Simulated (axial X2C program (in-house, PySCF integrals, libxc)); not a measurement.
## Run report: FlN⁻, relativistic diatomic calculation

System: FlN⁻, single determinant with Ω = 1 (not the lowest found). The distance is the PBE0 minimum at charge −1.
Method: expectation values, HF and Kohn-Sham, two-component X2C with atomic mean-field Coulomb and Gaunt terms, Fl dyall-acv3z, N dyall-av3z (cores contracted) (axial X2C program (in-house, PySCF integrals, libxc)).

## The input
```
{"zs": [114, 7], "q": -1, "bas": ["dyall-acv3z", "dyall-av3z"], "r0": 2.03, "levels": ["PBE0", "HF", "BP86", "BHandHLYP", "r2SCAN"], "nst": 3}
```

The line is the task of a batch: nuclear charges, charge, bases, the levels to run, a first guess of the distance and further settings. This report covers the levels named above. The log is that of the reference distance, started from orbitals converged before.

Launched within a batch (the task file carries these settings):
```bash
python <driver script> task.json out
```

## The program's output
```
two-component X2C + atomic mean field  PBE0
basis functions 255  fitting functions 1272  grid points 5079
iter        total energy     max residual
   1     -49695.357888241     7.78e-06
   2     -49695.357888241     1.23e-05
   3     -49695.357888243     3.41e-06
   4     -49695.357888244     1.35e-06
converged
one-electron -66972.76445224  Coulomb 17901.35528473  exact exchange -184.97004857  xc functional -572.33024220  nuclear repulsion 199.94479844  atomic mean-field constant -66.59322841
```

## Expectation values by level of theory

| quantity | PBE0 | HF | BP86 | BHandHLYP | r2SCAN |
| --- | --- | --- | --- | --- | --- |
| effective field for an electron dipole moment (GV/cm) | −6.70 | 140 | −79.5 | 89.2 | −38.6 |
| field gradient at the first nucleus (a.u.) | −5.35 | −3.31 | −7.70 | −3.17 | −4.61 |
| field gradient at the second nucleus (a.u.) | −0.515 | −0.208 | −0.441 | −0.540 | −0.611 |
| A∥/gI, first nucleus (MHz) | −2430 | 4830 | −4340 | −614 | −2580 |
| A∥/gI, second nucleus (MHz) | 26.4 | 107 | 20.8 | 62.0 | 41.0 |

Each column comes from one determinant with 2 or more unpaired spinors, which can mix states, in a basis with contracted cores. The levels disagree widely: the effective field runs from −79.5 to 140 GV/cm, A∥/gI at the first nucleus runs from −4340 to 4830 MHz, A∥/gI at the second nucleus runs from 20.8 to 107 MHz, the field gradient at the first nucleus runs from −7.70 to −3.17 a.u. and the field gradient at the second nucleus runs from −0.611 to −0.208 a.u. They may not all have settled in the same state, and these values aren't reliable properties of the molecule.

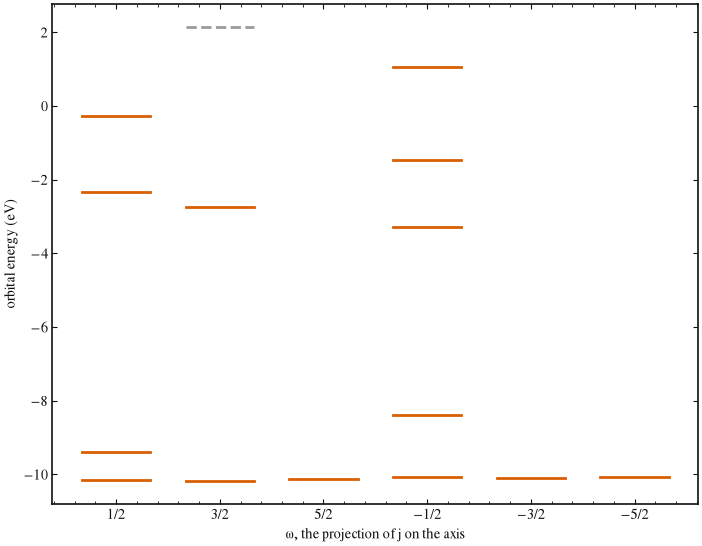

*Orbital energies (PBE0) near the frontier at 2.11 Å, filled (solid) and empty (dashed).*

The highest filled spinor (−1/2; 54 % Fl p, 28 % N p) lies at 1.05 eV, the lowest empty one (3/2; 98 % Fl p) at 2.15 eV. A filled level above zero is held only by the finite basis .

## Summary

- outcome: converged; the levels of theory disagree widely; a filled level lies above zero
- hardware: 1 thread of Arm Neoverse N1, 16 GiB of memory available, shared host
- wall time: 16 s
- peak memory: 0.52 GiB

## Remarks

The highest filled level (PBE0, up to 1.05 eV) lies above zero. That is common for anions, where the functional's self-interaction leaves the outer electrons unbound; only the finite basis holds them, so such levels depend on it.
